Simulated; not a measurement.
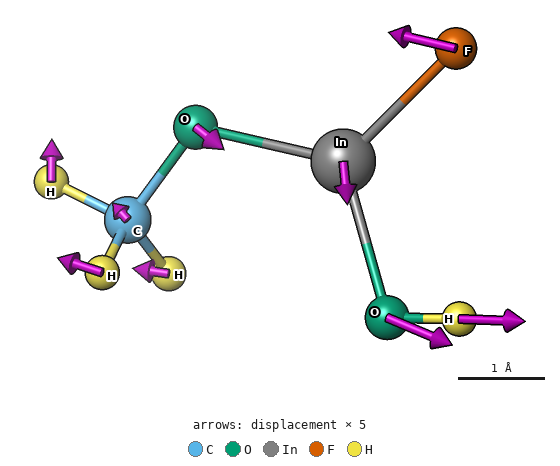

A relaxation of CH$_{4}$FInO$_{2}$. The starting structure is drawn; purple arrows show the displacements, magnified 5 times. The two geometries are superimposed by the best rigid fit.

The picture is a ball-and-stick view, seen at a tilt.

The start comes from GFN2-xTB.

Theory: RKS PBE0-D4/def2-TZVP.

Input
```yaml
crystal:
  periodic: [false, false, false]
  atoms:
    - {symbol: C, position_ang: [-0.707520, 0.063710, 1.531610]}
    - {symbol: O, position_ang: [-0.106440, 1.055170, 0.743340]}
    - {symbol: In, position_ang: [0.603390, 0.507280, -1.052250]}
    - {symbol: O, position_ang: [0.487040, -1.346890, -1.640860]}
    - {symbol: F, position_ang: [1.471570, 1.688320, -2.373910]}
    - {symbol: H, position_ang: [-1.619030, -0.338450, 1.076920]}
    - {symbol: H, position_ang: [-0.025830, -0.761110, 1.764740]}
    - {symbol: H, position_ang: [-0.974200, 0.570740, 2.464560]}
    - {symbol: H, position_ang: [0.871030, -1.438770, -2.514150]}
basis:
  gaussian: {orbitals: def2-TZVP}
hamiltonian: {xc: pbe0, dispersion: d4}
relax: {f_tol: 0.005, max_steps: 150}
```

Launched with:
```bash
dft run in.yaml --threads 4 --pin off --events-out ev --progress --plain --max-ram 10444MiB
```

Q: What happened in the run?

A: The largest moves after the best rigid fit, 0.18 Å, are those of O4 and F5. Largest moves by element: O 0.18 Å, F 0.18 Å, H 0.17 Å, In 0.11 Å, C 0.06 Å. Some distances before and after: O2–In3 2.007 → 1.956 Å, In3–F5 1.974 → 1.942 Å, In3–O4 1.949 → 1.968 Å, C1–O2 1.402 → 1.411 Å. Bond angles that change, for instance: O2–In3–F5 126.3° → 117.4°, O2–In3–O4 120.6° → 127.1°, C1–O2–In3 117.5° → 121.9°. The energy falls by 1.63 kcal/mol in 7 accepted moves (8 points after the start). The largest force component goes from 1.2 to 0.0025 eV/Å. The line search rejected the trial step at point 5 of the run, counted from 0. Cost: 34 s on 4 threads of Arm Neoverse V1, with other jobs on the host.
